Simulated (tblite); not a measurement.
**C3H8Sn (SMILES C=C[CH2][SnH3]): GFN1-xTB**

What is the electronic atomisation energy of C3H8Sn at GFN1-xTB? 

The results are computed with tblite 0.8.0.

13 further runs of the same task are left out: 13 set aside as unsound or not needed.

## Step 1: The system as given

C3H8Sn has 12 atoms, charge 0, and is taken as a singlet. As SMILES, `C=C[CH2][SnH3]`. The shape was relaxed beforehand at GFN1-xTB. This is one conformer, not always the lowest.

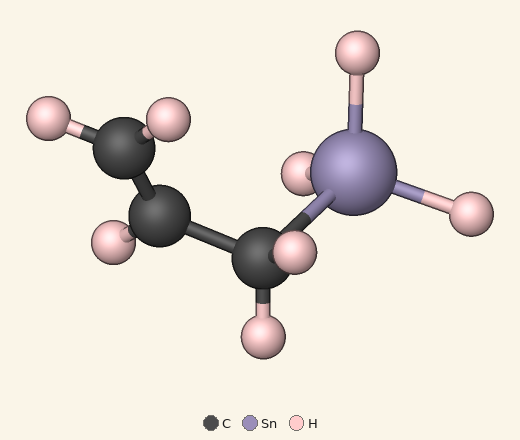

The structure, seen from a chosen angle (carbon dark grey, tin purple, hydrogen pink).

## Step 2: Vibrational wavenumbers at GFN1-xTB

Contents of input.xyz:

```xyz
12
start geometry
C     -0.320382     1.980267    -0.189863
C     -0.360363     0.935467     0.626241
C      0.682794    -0.118439     0.687206
Sn     0.011922    -1.743332    -0.562050
H      0.507246     2.151020    -0.866586
H     -1.110690     2.717975    -0.212169
H     -1.211095     0.787129     1.285527
H      0.817614    -0.474507     1.704515
H      1.638388     0.245177     0.317513
H     -0.122267    -1.214895    -2.131238
H     -1.493034    -2.263665    -0.085347
H      1.036667    -3.057198    -0.539850
```

Contents of run.py:

```python
# GFN1-xTB harmonic vibrations
import json
import numpy as np
from tblite.interface import Calculator
from tblite.interface import symbols_to_numbers
from ase.data import atomic_masses

symbols = list(map(str, np.loadtxt("input.xyz", skiprows=2, usecols=0, dtype=str, ndmin=1)))
numbers = np.array(symbols_to_numbers(symbols))
positions = np.loadtxt("input.xyz", skiprows=2, usecols=(1, 2, 3), ndmin=2) / 0.529177210903

tb = Calculator("GFN1-xTB", numbers, positions, charge=0, uhf=0)
tb.set("verbosity", 0)
tb.set("accuracy", 0.01)
wfn = tb.singlepoint()
h = 0.005  # bohr
n = positions.size
H, D = np.zeros((n, n)), np.zeros((n, 3))
for a in range(n):
    g, d = [], []
    for sign in (1, -1):
        x = positions.ravel().copy()
        x[a] += sign * h
        tb.update(x.reshape(-1, 3))
        y = tb.singlepoint()
        g.append(y.get('gradient').ravel())
        d.append(y.get('dipole'))
    H[a], D[a] = (g[0] - g[1]) / (2 * h), (d[0] - d[1]) / (2 * h)
mass = np.repeat(atomic_masses[numbers], 3)
H = (H + H.T) / 2 / np.sqrt(np.outer(mass, mass))
# project out translations and rotations
com = positions - atomic_masses[numbers] @ positions / atomic_masses[numbers].sum()
T = [np.tile(v, len(numbers)) for v in np.eye(3)] + [np.cross(com, v).ravel() for v in np.eye(3)]
U, sv, _ = np.linalg.svd((np.array(T) * np.sqrt(mass)).T)
Q = U[:, (sv > 1e-3 * sv.max()).sum():]
w, V = np.linalg.eigh(Q.T @ H @ Q)
freq = np.sign(w) * np.sqrt(np.abs(w)) * 5140.487
inten = (((Q @ V).T / np.sqrt(mass)) @ D) ** 2
inten = inten.sum(axis=1) * 974.88
print(f"E = {wfn.get('energy'):.8f} Eh, max gradient {np.abs(wfn.get('gradient')).max():.2e} Eh/bohr")
print("mode   frequency/cm^-1   IR/(km/mol)")
for i, (v, s) in enumerate(zip(freq, inten), 1):
    print(f"{i:4d} {v:14.2f} {s:14.3f}")
zpe = freq[freq > 0].sum() / 2 / 219474.63
print(f"imaginary modes: {(freq < -10).sum()}, zero-point energy {zpe:.6f} Eh = {zpe * 27.211386:.4f} eV")
out = {k: np.asarray(wfn.get(k)).tolist() for k in ("energy", "gradient", "charges", "dipole", "orbital-energies", "orbital-occupations")}
out.update(symbols=symbols, positions=(positions * 0.529177210903).tolist(), frequencies=freq.tolist(), intensities=inten.tolist(), zpe=zpe)
json.dump(out, open("results.json", "w"))
```

Command:

```bash
python run.py
```

The program printed:

```text
E = -13.09256169 Eh, max gradient 2.17e-05 Eh/bohr
mode   frequency/cm^-1   IR/(km/mol)
   1          63.41          0.137
   2          72.12          0.041
   3         165.82          0.392
   4         380.50         22.445
   5         394.45         38.420
   6         419.94         42.849
   7         483.05         63.194
   8         670.58        111.238
   9         682.41        431.974
  10         732.74        232.904
  11         759.96         47.115
  12         765.85         79.758
  13         852.05         27.357
  14         940.77         12.024
  15        1001.13         14.732
  16        1026.28         16.924
  17        1130.94         75.308
  18        1181.34         13.005
  19        1285.60          2.471
  20        1396.69          1.921
  21        1438.95          5.860
  22        1696.91         32.450
  23        1795.92        447.621
  24        1950.43        859.429
  25        1963.84        817.260
  26        3055.18         15.524
  27        3080.72          3.237
  28        3089.36         36.940
  29        3107.55          5.365
  30        3153.51         20.552
imaginary modes: 0, zero-point energy 0.088252 Eh = 2.4015 eV
```

It took 1.4 s on 1 thread of Intel Xeon at 2.50GHz (Skylake/Cascade Lake), shared host.

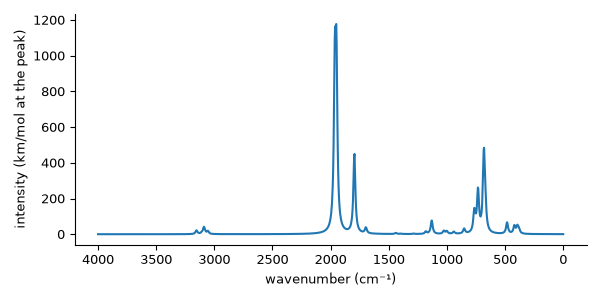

Harmonic infrared spectrum, unscaled, lines broadened by 10 cm⁻¹.

## Step 3: The C atom: the energy at GFN1-xTB

Contents of input.xyz:

```xyz
1

C      0.000000     0.000000     0.000000
```

Contents of run.py:

```python
import json
import numpy as np
from ase.io import read
from tblite.ase import TBLite
from ase.units import kcal, mol as mol_
from ase.units import Debye

atoms = read("input.xyz")
start = atoms.get_positions()

atoms.calc = TBLite(
    method="GFN1-xTB",
    charge=0,
    multiplicity=3,
    accuracy=0.1,
    spin_polarization=1.0,
    verbosity=0,
)
print(f"Energy: {atoms.get_potential_energy() / (kcal / mol_):.6f} kcal/mol")
print(f"Dipole: {np.linalg.norm(atoms.get_dipole_moment()) / Debye:.4f} D")
for a, q in zip(atoms, atoms.get_charges()):
    print(f"{a.symbol}{a.index + 1} {q:+.4f}")
json.dump(dict(energy=atoms.get_potential_energy(), forces=atoms.get_forces().tolist(), dipole=atoms.get_dipole_moment().tolist(), charges=atoms.get_charges().tolist(),
               symbols=atoms.get_chemical_symbols(), start=start.tolist(), final=atoms.positions.tolist()), open("results.json", "w"))
```

Run the same way, it converges to -1.78467 Eh (log not shown).

## Step 4: The H atom: a single-point energy at GFN1-xTB

Contents of job.py:

```python
import json
import numpy as np
from tblite.interface import Calculator

symbols = ["H"]
numbers = np.array([1])
positions = np.array([  # bohr
    [0.000000, 0.000000, 0.000000],
])

xtb = Calculator("GFN1-xTB", numbers, positions, charge=0, uhf=1)
xtb.set("accuracy", 0.1)
xtb.add("spin-polarization", 1.0)
wfn = xtb.singlepoint()

print(f"E(total): {wfn.get('energy') * 2625.4996:.8f} kJ/mol")
eps = np.atleast_2d(wfn.get("orbital-energies")) * 27.211386
occ = np.atleast_2d(wfn.get("orbital-occupations"))
filled = occ.sum(axis=0) if eps.shape[0] == 1 else occ[0]
homo = np.nonzero(filled > 0.5)[0].max()
print("  MO   occupation   energy/eV")
for i in range(max(0, homo - 4), min(eps.shape[1], homo + 5)):
    print(f"{i + 1:4d} {filled[i]:10.4f} {eps[0, i]:12.4f}")
mu = wfn.get("dipole") * 2.541746
print(f"Dipole moment: {np.linalg.norm(mu):.4f} D, components " + " ".join(f"{c:.4f}" for c in mu))
q = wfn.get("charges")
print("Charges:", " ".join(f"{s}{i + 1}={c:+.4f}" for i, (s, c) in enumerate(zip(symbols, q))))
out = {k: np.asarray(wfn.get(k)).tolist() for k in ("energy", "gradient", "charges", "dipole", "orbital-energies", "orbital-occupations")}
out.update(symbols=symbols, positions=(positions * 0.529177210903).tolist())
json.dump(out, open("results.json", "w"))
```

Run the same way, it converges to -0.43724 Eh (log not shown).

## Step 5: The Sn atom: the energy at GFN1-xTB

Contents of calc.py:

```python
# GFN1-xTB single point
import json
import numpy as np
from tblite.interface import Calculator

symbols = ["Sn"]
numbers = np.array([50])
positions = np.array([
    [0.000000, 0.000000, 0.000000],
]) / 0.5291772

tb = Calculator("GFN1-xTB", numbers, positions, charge=0, uhf=2)
tb.set("verbosity", 0)
tb.set("accuracy", 0.1)
tb.add("spin-polarization", 1.0)
result = tb.singlepoint()

print(f"Energy: {result.get('energy') * 2625.4996:.8f} kJ/mol")
eps = np.atleast_2d(result.get("orbital-energies")) * 27.211386
occ = np.atleast_2d(result.get("orbital-occupations"))
filled = occ.sum(axis=0) if eps.shape[0] == 1 else occ[0]
homo = np.nonzero(filled > 0.5)[0].max()
print("  MO   occupation   energy/eV")
for i in range(max(0, homo - 4), min(eps.shape[1], homo + 5)):
    print(f"{i + 1:4d} {filled[i]:10.4f} {eps[0, i]:12.4f}")
mu = result.get("dipole") * 2.541746
print(f"Dipole moment: {np.linalg.norm(mu):.4f} D, components " + " ".join(f"{c:.4f}" for c in mu))
q = result.get("charges")
print("Charges:", " ".join(f"{s}{i + 1}={c:+.4f}" for i, (s, c) in enumerate(zip(symbols, q))))
out = {k: np.asarray(result.get(k)).tolist() for k in ("energy", "gradient", "charges", "dipole", "orbital-energies", "orbital-occupations")}
out.update(symbols=symbols, positions=(positions * 0.529177210903).tolist())
json.dump(out, open("results.json", "w"))
```

Run the same way, it converges to -2.36278 Eh (log not shown).

## Step 6: Results

Level: GFN1-xTB.

```
                                      quantity         value
                        molecule: total energy  -13.09256 Eh
                       molecule: dipole moment        0.61 D
                         molecule: HOMO energy     -11.16 eV
                         molecule: LUMO energy      -6.43 eV
                       molecule: HOMO–LUMO gap       4.72 eV
            molecule: largest force on an atom    0.001 eV/Å
          molecule: lowest harmonic wavenumber       63 cm⁻¹
         molecule: highest harmonic wavenumber     3154 cm⁻¹
                   molecule: zero-point energy  231.7 kJ/mol
                          C atom: total energy   -1.78467 Eh
                         C atom: dipole moment        0.00 D
              C atom: largest force on an atom    0.000 eV/Å
                          H atom: total energy   -0.43724 Eh
                         H atom: dipole moment        0.00 D
 H atom: HOMO energy (as the program lists it)     -12.87 eV
              H atom: largest force on an atom    0.000 eV/Å
                         Sn atom: total energy   -2.36278 Eh
                        Sn atom: dipole moment        0.00 D
Sn atom: HOMO energy (as the program lists it)      -8.28 eV
Sn atom: LUMO energy (as the program lists it)      -2.40 eV
             Sn atom: largest force on an atom    0.000 eV/Å
                 electronic atomisation energy     51.098 eV
```

**Reading.** Taking the molecule apart into free atoms costs 51.10 eV (1178 kcal/mol), before zero-point energy and without spin-orbit coupling. Tight-binding and semi-empirical models aren't fitted to free atoms, so this value can be far from the true one. All 30 modes (molecule) are real, so the shape is a minimum at this level.
